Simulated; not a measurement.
# The perfect (6,0) C nanotube, part 3 of 3

Aim: is the (6,0) C nanotube a metal or a semiconductor?

DFT PBE, plane waves, PAW; relaxation of a wire's period (the session's first sound run).

So far, conductance of the lead as this run defines it (G₀): step 3 (the perfect wire) 3.00.

## Step 7: Strain along the wire, period over the relaxed period 0.94, k-mesh 1×1×15

This step: DFT PBE, plane waves, PAW; relaxation at a fixed period.

The period is set to 0.94 times the relaxed one and the atoms relax within it: strain changes bond lengths and angles, which shifts the bands against each other. Against the first PBE run of this kind, the mesh along the wire has 15 points against 19.

The cell differs from the one that the last finished run ended in (c 4.263 → 4.007 Å).

Contents of input.yaml:

```yaml
crystal:
  lattice:
    - [11.497, 0.0, 0.0]
    - [0.0, 11.497, 0.0]
    - [0.0, 0.0, 4.0071522245]
  atoms:
    - { symbol: C, position: [0.289673195, 0.500014012, 0.001308716] }
    - { symbol: C, position: [0.394845077, 0.682171396, 0.001296688] }
    - { symbol: C, position: [0.394845077, 0.317856628, 0.001296688] }
    - { symbol: C, position: [0.605182947, 0.682171396, 0.001296688] }
    - { symbol: C, position: [0.605182947, 0.317856628, 0.001296688] }
    - { symbol: C, position: [0.710354829, 0.500014012, 0.001308716] }
    - { symbol: C, position: [0.289673195, 0.500014012, 0.332024617] }
    - { symbol: C, position: [0.394845077, 0.682171396, 0.332036645] }
    - { symbol: C, position: [0.394845077, 0.317856628, 0.332036645] }
    - { symbol: C, position: [0.605182947, 0.682171396, 0.332036645] }
    - { symbol: C, position: [0.605182947, 0.317856628, 0.332036645] }
    - { symbol: C, position: [0.710354829, 0.500014012, 0.332024617] }
    - { symbol: C, position: [0.317856628, 0.605182947, 0.501296688] }
    - { symbol: C, position: [0.317856628, 0.394845077, 0.501296688] }
    - { symbol: C, position: [0.500014012, 0.710354829, 0.501308716] }
    - { symbol: C, position: [0.500014012, 0.289673195, 0.501308716] }
    - { symbol: C, position: [0.682171396, 0.605182947, 0.501296688] }
    - { symbol: C, position: [0.682171396, 0.394845077, 0.501296688] }
    - { symbol: C, position: [0.317856628, 0.605182947, 0.832036645] }
    - { symbol: C, position: [0.317856628, 0.394845077, 0.832036645] }
    - { symbol: C, position: [0.500014012, 0.710354829, 0.832024617] }
    - { symbol: C, position: [0.500014012, 0.289673195, 0.832024617] }
    - { symbol: C, position: [0.682171396, 0.605182947, 0.832036645] }
    - { symbol: C, position: [0.682171396, 0.394845077, 0.832036645] }
kpoints:
  mp_grid: { grid: [1, 1, 15] }
  band_path: { path: ["Γ", Z], npoints: 50 }
scf:
  occupations: { method: fermi_dirac, width: 0.05 }
hamiltonian:
  xc: pbe
relax:
  max_steps: 40
  f_tol: 0.02
output:
  stress: true
```

Launch:

```sh
$ dft run input.yaml --threads 8 --pin off --max-ram 16384MiB --backend cpu --events-out ev --progress --plain --runs-dir out
```

Numbers of over 12 decimals in the logs are rounded to 6 here.

The program printed:

```text
Warning: output.stress: scf.convergence.dr2_threshold = 1e-7 eV (the SCF's general default) is looser than the 2.4e-9 eV advised for a printed stress (1e-10 eV for each atom of the cell: 24). What an SCF threshold leaves in a stress goes as its square root, and in the free energy as the threshold itself, and one threshold admits the most on a small cell: [figures from the program's tests cut] Every solve of this run  [...]
[...]
Crystal: 24 atoms, lattice volume = 529.669 Å³
Basis set: ecut = 420 eV, 10341 PW (Γ), exchange–correlation on 160×160×54 points (8 copies of the dense FFT grid, shifted against one another)
Bands: 72, of which v1, the nominal top of the filled ones, is band 48 counted from 1 (47 counted from 0)
Symmetry: 16 space group operations
[...]
k-points: 8 of 15
[...]
SCF iter   1: F=—  HF=-6011.232023 eV  |F-HF|=—  |Δ(HF+E_count)|=         —  Δρ=6.27e-3  dr2=1.35e-1  ethr=1.77e-3  ⟨swp⟩=12.9  Hψ=4189  notcnv=0  defer=47
[...]
SCF iter   6: F=-6011.277601 eV  HF=-6011.277601 eV  |F-HF|=9.86e-8  |Δ(HF+E_count)|=   1.98e-6  Δρ=3.29e-6  dr2=1.38e-7  ethr=1.04e-8  ⟨swp⟩=4.5  Hψ=1739  notcnv=0
SCF 1 converged in 6 iterations: F = -6011.277601 eV  dr2 = 1.38e-7
[...]
relax step   1: F+E_penalty+E_count = -6011.27760110 eV  Δ(F+E_penalty+E_count) = +0.000e0 eV  max|allowed force component| = 1.652e0 eV/Å  Δτ_max = 0.0000 Å  (6 SCF iters, dr2 threshold 1.00e-5 eV, accepted)
[...]
SCF iter   5: F=-6011.616576 eV  HF=-6011.616576 eV  |F-HF|=7.97e-8  |Δ(HF+E_count)|=   1.10e-5  Δρ=8.91e-6  dr2=5.74e-7  ethr=1.17e-8  ⟨swp⟩=3.9  Hψ=1524  notcnv=0
SCF 2 converged in 5 iterations: F = -6011.616576 eV  dr2 = 5.74e-7
[...]
relax step   2: F+E_penalty+E_count = -6011.61657569 eV  Δ(F+E_penalty+E_count) = -3.390e-1 eV  max|allowed force component| = 7.038e-1 eV/Å  Δτ_max = 0.0286 Å  (5 SCF iters, dr2 threshold 1.00e-4 eV, accepted)
SCF iter   1: F=—  HF=-6011.687988 eV  |F-HF|=—  |Δ(HF+E_count)|=         —  Δρ=3.14e-3  dr2=4.31e-2  ethr=4.97e-4  ⟨swp⟩=3.8  Hψ=1289  notcnv=0  defer=130
[...]
SCF iter   5: F=-6011.675011 eV  HF=-6011.675011 eV  |F-HF|=4.95e-8  |Δ(HF+E_count)|=   3.10e-6  Δρ=5.18e-6  dr2=9.85e-8  ethr=2.86e-9  ⟨swp⟩=1.9  Hψ=1550  notcnv=0
SCF 3 converged in 5 iterations: F = -6011.675011 eV  dr2 = 9.85e-8
[...]
relax step   3: F+E_penalty+E_count = -6011.67501104 eV  Δ(F+E_penalty+E_count) = -5.844e-2 eV  max|allowed force component| = 7.968e-3 eV/Å  Δτ_max = 0.0125 Å  (5 SCF iters, dr2 threshold 3.10e-5 eV, accepted)
[...]
SCF iter   2: F=-6011.675011 eV  HF=-6011.675011 eV  |F-HF|=1.69e-8  |Δ(HF+E_count)|=   5.69e-5  Δρ=1.49e-6  dr2=2.52e-8  ethr=1.04e-10  ⟨swp⟩=3.0  Hψ=2025  notcnv=0
SCF 4 converged in 2 iterations: F = -6011.675011 eV  dr2 = 2.52e-8
relax step   4: F+E_penalty+E_count = -6011.67501105 eV  Δ(F+E_penalty+E_count) = -1.721e-8 eV  max|allowed force component| = 7.883e-3 eV/Å  Δτ_max = 0.0000 Å  (2 SCF iters, accepted)
[...]
the band table was solved once a step of the walk had ended and its energy, with any forces and stress, was formed, with the checks that follow a solve (4122 applications of the Hamiltonian). They found nothing against the state; the energy, forces and stress were not computed again (output.eigenvalues in the input reference)
[...]
SCF converged after 2 iterations
Free energy (F): -6011.675011 eV
[...]
Internal energy: -6011.653853 eV  (E = F + TS)
E sigma→0 (E₀):  -6011.664432 eV
Entropy (-TS):   -0.021158 eV (-0.882 meV/atom)
Fermi energy:    -0.234108 eV
[...]
--- Forces (eV/Å), atoms counted from 1 ---
  atom   1  C     -0.00788274     0.00000000    -0.00111549
  atom   2  C     -0.00338503     0.00401486    -0.00275072
  atom   3  C     -0.00338503    -0.00401486    -0.00275072
  atom   4  C      0.00338503     0.00401486    -0.00275072
  atom   5  C      0.00338503    -0.00401486    -0.00275072
  atom   6  C      0.00788274     0.00000000    -0.00111549
  atom   7  C     -0.00788274     0.00000000     0.00111549
  atom   8  C     -0.00338503     0.00401486     0.00275072
  atom   9  C     -0.00338503    -0.00401486     0.00275072
  atom  10  C      0.00338503     0.00401486     0.00275072
  atom  11  C      0.00338503    -0.00401486     0.00275072
  atom  12  C      0.00788274     0.00000000     0.00111549
  atom  13  C     -0.00401486     0.00338503    -0.00275072
  atom  14  C     -0.00401486    -0.00338503    -0.00275072
  atom  15  C     -0.00000000     0.00788274    -0.00111549
  atom  16  C      0.00000000    -0.00788274    -0.00111549
  atom  17  C      0.00401486     0.00338503    -0.00275072
  atom  18  C      0.00401486    -0.00338503    -0.00275072
  atom  19  C     -0.00401486     0.00338503     0.00275072
  atom  20  C     -0.00401486    -0.00338503     0.00275072
  atom  21  C     -0.00000000     0.00788274     0.00111549
  atom  22  C      0.00000000    -0.00788274     0.00111549
  atom  23  C      0.00401486     0.00338503     0.00275072
  atom  24  C      0.00401486    -0.00338503     0.00275072
  max |Σ_I F_I| component: 3.47e-18 eV/Å
--- Stress (GPa, compression-positive) ---
        0.054242      -0.000000      -0.000000
       -0.000000       0.054242       0.000000
       -0.000000       0.000000      24.497406
  P = ⅓ Tr σ = 8.2020 GPa (82.020 kbar)
--- Band table (eV; the first three rows and the last of 8) ---
  k-point 0: bands = [... 44 lower, -0.8702, -0.8702, -0.7344, -0.1152, -0.1002, 0.1398, 0.1398, 1.0688, ... 20 higher]
  k-point 1: bands = [... 44 lower, -1.2188, -1.2188, -0.4054, -0.2892, -0.2777, 0.4670, 0.4670, 1.2095, ... 20 higher]
  k-point 2: bands = [... 44 lower, -1.8346, -1.8346, -0.6803, -0.6735, 0.1213, 1.0233, 1.0233, 1.5076, ... 20 higher]
  k-point 7: bands = [... 44 lower, -3.0867, -3.0849, -1.9172, -1.9172, 2.3597, 2.3597, 2.5950, 3.1037, ... 20 higher]
--- Relaxed structure (4 steps of the walk, 4 accepted, 0 SCFs on fresh bases) ---
  F+E_penalty+E_count = -6011.67501105 eV   max|allowed force component| = 7.883e-3 eV/Å
  atoms:
    - { symbol: C, position: [0.286302, 0.500014012, -0.00199526] }
    - { symbol: C, position: [0.393180, 0.685054, -0.00202153] }
    - { symbol: C, position: [0.393180, 0.314974, -0.00202153] }
    - { symbol: C, position: [0.606848, 0.685054, -0.00202153] }
    - { symbol: C, position: [0.606848, 0.314974, -0.00202153] }
    - { symbol: C, position: [0.713726, 0.500014012, -0.00199526] }
    - { symbol: C, position: [0.286302, 0.500014012, 0.335329] }
    - { symbol: C, position: [0.393180, 0.685054, 0.335355] }
    - { symbol: C, position: [0.393180, 0.314974, 0.335355] }
    - { symbol: C, position: [0.606848, 0.685054, 0.335355] }
    - { symbol: C, position: [0.606848, 0.314974, 0.335355] }
    - { symbol: C, position: [0.713726, 0.500014012, 0.335329] }
    - { symbol: C, position: [0.314974, 0.606848, 0.497978] }
    - { symbol: C, position: [0.314974, 0.393180, 0.497978] }
    - { symbol: C, position: [0.500014012, 0.713726, 0.498005] }
    - { symbol: C, position: [0.500014012, 0.286302, 0.498005] }
    - { symbol: C, position: [0.685054, 0.606848, 0.497978] }
    - { symbol: C, position: [0.685054, 0.393180, 0.497978] }
    - { symbol: C, position: [0.314974, 0.606848, 0.835355] }
    - { symbol: C, position: [0.314974, 0.393180, 0.835355] }
    - { symbol: C, position: [0.500014012, 0.713726, 0.835329] }
    - { symbol: C, position: [0.500014012, 0.286302, 0.835329] }
    - { symbol: C, position: [0.685054, 0.606848, 0.835355] }
    - { symbol: C, position: [0.685054, 0.393180, 0.835355] }
```

The job ended after 10 s (8 threads of Intel Xeon Platinum 8559C (Emerald Rapids), shared host; peak memory 2.3 GiB).

Relaxation path:

| step | energy less that of the first step (eV) | largest force component (eV/Å) |
| --- | --- | --- |
| 1 | 0.0000 | 1.6522 |
| 2 | -0.3390 | 0.7038 |
| 3 | -0.3974 | 0.0080 |
| 4 | -0.3974 | 0.0079 |

The run keeps the 16 symmetry operations that it works with, so distortions that break them were not tested.

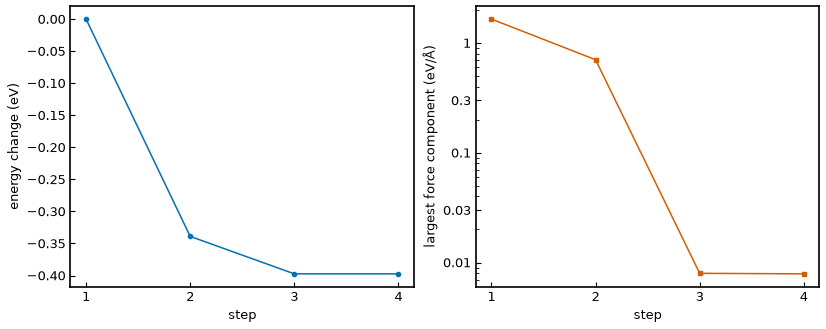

Energy and largest force along the relaxation.

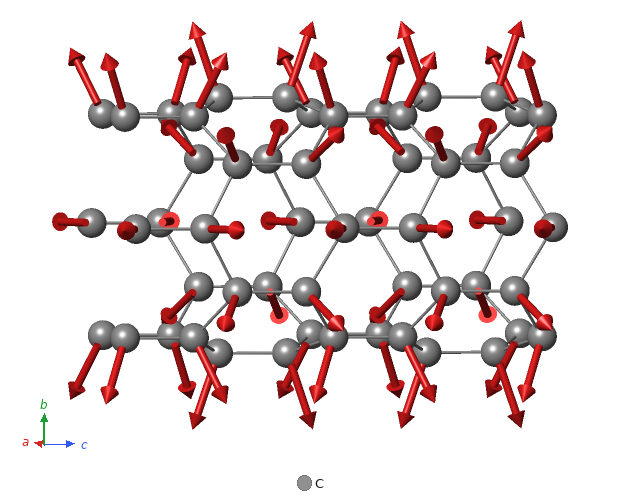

Displacements in the relaxation, exaggerated; the longest in the cell stands for 0.04 Å. 1×1×2 cells are drawn. Some periodic images of atoms are drawn too.

The atoms that moved most (Å):

| atom | dx | dy | dz | length |
| --- | --- | --- | --- | --- |
| C22 | 0.000 | -0.039 | 0.013 | 0.041 |
| C16 | 0.000 | -0.039 | -0.013 | 0.041 |
| C1 | -0.039 | 0.000 | -0.013 | 0.041 |
| C7 | -0.039 | 0.000 | 0.013 | 0.041 |
| C21 | 0.000 | 0.039 | 0.013 | 0.041 |
| C15 | 0.000 | 0.039 | -0.013 | 0.041 |
| C6 | 0.039 | 0.000 | -0.013 | 0.041 |
| C12 | 0.039 | 0.000 | 0.013 | 0.041 |

The relaxed structure:

```cif
data_structure
_symmetry_space_group_name_H-M 'P 1'
_symmetry_Int_Tables_number 1
_cell_length_a 11.4970
_cell_length_b 11.4970
_cell_length_c 4.0072
_cell_angle_alpha 90.000
_cell_angle_beta 90.000
_cell_angle_gamma 90.000
_cell_volume 529.67
loop_
_atom_site_label
_atom_site_type_symbol
_atom_site_fract_x
_atom_site_fract_y
_atom_site_fract_z
_atom_site_occupancy
C1 C 0.28630 0.50001 0.99800 1
C2 C 0.39318 0.68505 0.99798 1
C3 C 0.39318 0.31497 0.99798 1
C4 C 0.60685 0.68505 0.99798 1
C5 C 0.60685 0.31497 0.99798 1
C6 C 0.71373 0.50001 0.99800 1
C7 C 0.28630 0.50001 0.33533 1
C8 C 0.39318 0.68505 0.33535 1
C9 C 0.39318 0.31497 0.33535 1
C10 C 0.60685 0.68505 0.33535 1
C11 C 0.60685 0.31497 0.33535 1
C12 C 0.71373 0.50001 0.33533 1
C13 C 0.31497 0.60685 0.49798 1
C14 C 0.31497 0.39318 0.49798 1
C15 C 0.50001 0.71373 0.49800 1
C16 C 0.50001 0.28630 0.49800 1
C17 C 0.68505 0.60685 0.49798 1
C18 C 0.68505 0.39318 0.49798 1
C19 C 0.31497 0.60685 0.83535 1
C20 C 0.31497 0.39318 0.83535 1
C21 C 0.50001 0.71373 0.83533 1
C22 C 0.50001 0.28630 0.83533 1
C23 C 0.68505 0.60685 0.83535 1
C24 C 0.68505 0.39318 0.83535 1
```

Numbers from this step:

* energy at zero smearing: -6011.6644 eV

Electronic bands along the path, in eV, zero at the Fermi level:

| point | band 45 | band 46 | band 47 | band 48 | band 49 | band 50 | band 51 | band 52 |
| --- | --- | --- | --- | --- | --- | --- | --- | --- |
| Γ | -0.64 | -0.64 | -0.50 | 0.12 | 0.13 | 0.37 | 0.37 | 1.30 |
| Z | -3.05 | -3.05 | -1.68 | -1.68 | 2.58 | 2.58 | 3.08 | 3.08 |

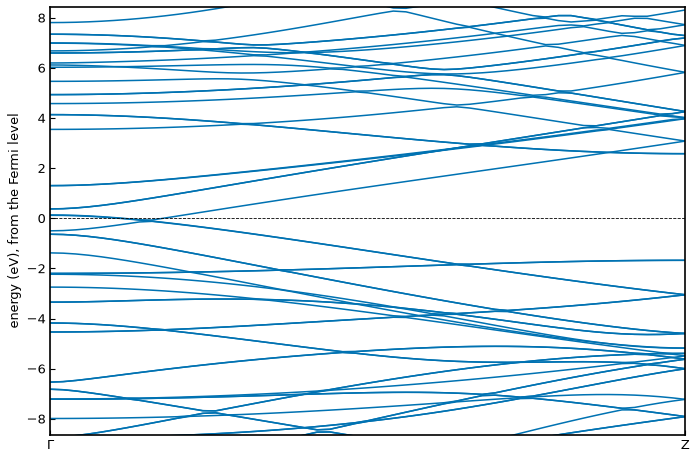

Electronic bands along the path.

Bands cross the Fermi level, as under PBE at the relaxed period.

## Step 8: At a strained period, period over the relaxed period 1.1, k-mesh 1×1×13

The period is set to 1.1 times the relaxed one and the atoms relax within it: strain changes bond lengths and angles, which shifts the bands against each other. Against the first PBE run of this kind, the mesh along the wire has 13 points against 19.

The cell differs from the one that the last finished run ended in (c 4.007 → 4.689 Å).

Edit input.yaml of step 7 so:

```diff
@@ -4,3 +4,3 @@
     - [0.0, 11.497, 0.0]
-    - [0.0, 0.0, 4.0071522245]
+    - [0.0, 0.0, 4.6892206882]
   atoms:
@@ -31,3 +31,3 @@
 kpoints:
-  mp_grid: { grid: [1, 1, 15] }
+  mp_grid: { grid: [1, 1, 13] }
   band_path: { path: ["Γ", Z], npoints: 50 }
```

The program printed:

```text
[...]
Crystal: 24 atoms, lattice volume = 619.826 Å³
Basis set: ecut = 420 eV, 12111 PW (Γ), exchange–correlation on 160×160×64 points (8 copies of the dense FFT grid, shifted against one another)
Bands: 72, of which v1, the nominal top of the filled ones, is band 48 counted from 1 (47 counted from 0)
Symmetry: 16 space group operations
[...]
- { symbol: C, position: [0.706818, 0.500014012, 0.00150488] }
    - { symbol: C, position: [0.293210, 0.500014012, 0.331828] }
    - { symbol: C, position: [0.396588, 0.679156, 0.331813] }
[...]
- { symbol: C, position: [0.500014012, 0.706818, 0.831828] }
    - { symbol: C, position: [0.500014012, 0.293210, 0.831828] }
    - { symbol: C, position: [0.679156, 0.603440, 0.831813] }
    - { symbol: C, position: [0.679156, 0.396588, 0.831813] }
[key lines of the parts left out:]
SCF converged after 3 iterations
Free energy (F): -6008.642548 eV
Fermi energy:    -0.940109 eV
P = ⅓ Tr σ = -9.4676 GPa (-94.676 kbar)
```

Elapsed: 12 s, on 8 threads; peak memory 2.6 GiB.

Relaxation path:

| step | energy less that of the first step (eV) | largest force component (eV/Å) |
| --- | --- | --- |
| 1 | 0.0000 | 0.3508 |
| 2 | -0.1626 | 0.1446 |
| 3 | -0.1671 | 0.1102 |
| 4 | -0.1701 | 0.0066 |
| 5 | -0.1701 | 0.0066 |

The run keeps the 16 symmetry operations that it works with, so distortions that break them were not tested.

The atoms that moved most (Å):

| atom | dx | dy | dz | length |
| --- | --- | --- | --- | --- |
| C6 | -0.041 | 0.000 | 0.001 | 0.041 |
| C21 | 0.000 | -0.041 | -0.001 | 0.041 |
| C12 | -0.041 | 0.000 | -0.001 | 0.041 |
| C15 | 0.000 | -0.041 | 0.001 | 0.041 |
| C22 | 0.000 | 0.041 | -0.001 | 0.041 |
| C1 | 0.041 | 0.000 | 0.001 | 0.041 |
| C7 | 0.041 | 0.000 | -0.001 | 0.041 |
| C16 | 0.000 | 0.041 | 0.001 | 0.041 |

Final coordinates:

```
C
1.0
    11.49700    0.00000    0.00000
     0.00000   11.49700    0.00000
     0.00000    0.00000    4.68922
C
24
Direct
  0.29321 0.50001 0.00150
  0.39659 0.67916 0.00152
  0.39659 0.32087 0.00152
  0.60344 0.67916 0.00152
  0.60344 0.32087 0.00152
  0.70682 0.50001 0.00150
  0.29321 0.50001 0.33183
  0.39659 0.67916 0.33181
  0.39659 0.32087 0.33181
  0.60344 0.67916 0.33181
  0.60344 0.32087 0.33181
  0.70682 0.50001 0.33183
  0.32087 0.60344 0.50152
  0.32087 0.39659 0.50152
  0.50001 0.70682 0.50150
  0.50001 0.29321 0.50150
  0.67916 0.60344 0.50152
  0.67916 0.39659 0.50152
  0.32087 0.60344 0.83181
  0.32087 0.39659 0.83181
  0.50001 0.70682 0.83183
  0.50001 0.29321 0.83183
  0.67916 0.60344 0.83181
  0.67916 0.39659 0.83181
```

This step gave:

- energy at zero smearing: -6008.6307 eV

Bands cross the Fermi level, as under PBE at the relaxed period.

## Step 9: A repeat with changed settings

This step: DFT LDA, plane waves, PAW; bands of a perfect wire at the PBE geometry; changed: crystal.lattice = [[21.72618097, 0.0, 0.0], [0.0, 21.72618097, 0.0], [0.0, 0.0, 8.05576611]], scf.max_iter = 80.

The input of the band run (LDA) is made doubtful on purpose.

The cell differs from the one that the last finished run ended in (a 11.497 → 21.726 Å (vacuum), b 11.497 → 21.726 Å (vacuum), c 4.689 → 8.056 Å).

Edit input.yaml of step 8 so:

```diff
@@ -2,5 +2,5 @@
   lattice:
-    - [11.497, 0.0, 0.0]
-    - [0.0, 11.497, 0.0]
-    - [0.0, 0.0, 4.6892206882]
+    - [21.72618097, 0.0, 0.0]
+    - [0.0, 21.72618097, 0.0]
+    - [0.0, 0.0, 8.05576611]
   atoms:
@@ -31,3 +31,3 @@
 kpoints:
-  mp_grid: { grid: [1, 1, 13] }
+  mp_grid: { grid: [1, 1, 15] }
   band_path: { path: ["Γ", Z], npoints: 50 }
@@ -35,8 +35,4 @@
   occupations: { method: fermi_dirac, width: 0.05 }
+  max_iter: 80
 hamiltonian:
-  xc: pbe
-relax:
-  max_steps: 40
-  f_tol: 0.02
-output:
-  stress: true
+  xc: lda
```

The program printed:

```text
[...]
Crystal: 24 atoms, lattice volume = 3802.539 Å³
Basis set: ecut = 420 eV, 74335 PW (Γ)
Bands: 72, of which v1, the nominal top of the filled ones, is band 48 counted from 1 (47 counted from 0)
Symmetry: 16 space group operations
[...]
k-points: 8 of 15
[...]
SCF iter   1: F=—  HF=-5646.420908 eV  |F-HF|=—  |Δ(HF+E_count)|=         —  Δρ=3.33e-3  dr2=2.57e-1  ethr=1.77e-3  ⟨swp⟩=6.0  Hψ=1883  notcnv=0
[...]
SCF iter   8: F=-5646.432117 eV  HF=-5646.432117 eV  |F-HF|=1.29e-7  |Δ(HF+E_count)|=   5.58e-7  Δρ=1.41e-6  dr2=6.11e-8  ethr=1.04e-10  ⟨swp⟩=5.4  Hψ=1504  notcnv=0
SCF 1 converged in 8 iterations: F = -5646.432117 eV  dr2 = 6.11e-8
[...]
SCF converged after 8 iterations
Free energy (F): -5646.432117 eV
[...]
Internal energy: -5645.893807 eV  (E = F + TS)
E sigma→0 (E₀):  -5646.162962 eV
Entropy (-TS):   -0.538310 eV (-22.430 meV/atom)
Fermi energy:    -5.496070 eV
[...]
--- Band table (eV; the first three rows and the last of 8) ---
  k-point 0: bands = [... 44 lower, -5.5934, -5.4397, -5.4397, -5.3639, -5.3600, -5.3600, -5.3182, -5.3182, ... 20 higher]
  k-point 1: bands = [... 44 lower, -5.5923, -5.4513, -5.4513, -5.3785, -5.3643, -5.3643, -5.3178, -5.3178, ... 20 higher]
  k-point 2: bands = [... 44 lower, -5.5921, -5.4794, -5.4794, -5.4194, -5.3789, -5.3789, -5.3231, -5.3231, ... 20 higher]
  k-point 7: bands = [... 44 lower, -5.6172, -5.6172, -5.5598, -5.5598, -5.5464, -5.5464, -5.5423, -5.5423, ... 20 higher]
```

Wall time 38 s (8 threads); peak memory 13 GiB; 4.8 min of CPU time.

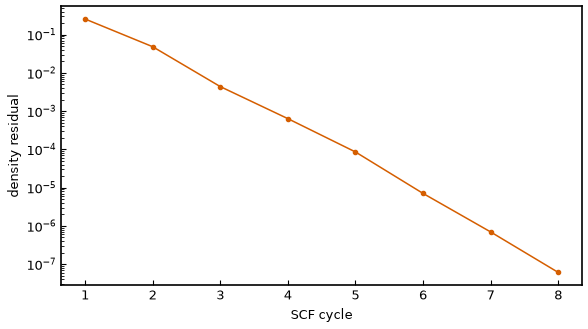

Residual by cycle in this run.

The run finished. A setting was moved off its sound value on purpose, so it serves as a test and not as the result.

The fault put into the input: a lattice typed in bohr (crystal.lattice).

## Step 10: Outcome

| Property | Result |
| --- | --- |
| cell length, PBE | 4.263 Å |
| conductance, PBE | 3.00 G₀ |
| gap, period scaled by 0.94 | none |
| gap, period scaled by 1.1 | none |

What this shows: Under PBE the cell's length is 4.26 Å, and it is a metal with 3 channels a spin next to the Fermi level, 3.00 G₀ at 300 K. A perfect wire passes every open channel, so the conductance counts half a G₀ for each forward-moving state at the Fermi level, spin by spin. Transport is coherent and elastic here: the atoms are frozen, so scattering by vibrations plays no part.

[Logs are printed without paths, hosts, clocks, repeated set-up lines and the standing remarks that a program may print on its own settings, such as how far it seeks lower states.]

[Hosts, paths, dates, database ids (printed as entryN), source tags and the programs' standing remarks are cut or masked in the printed files.]
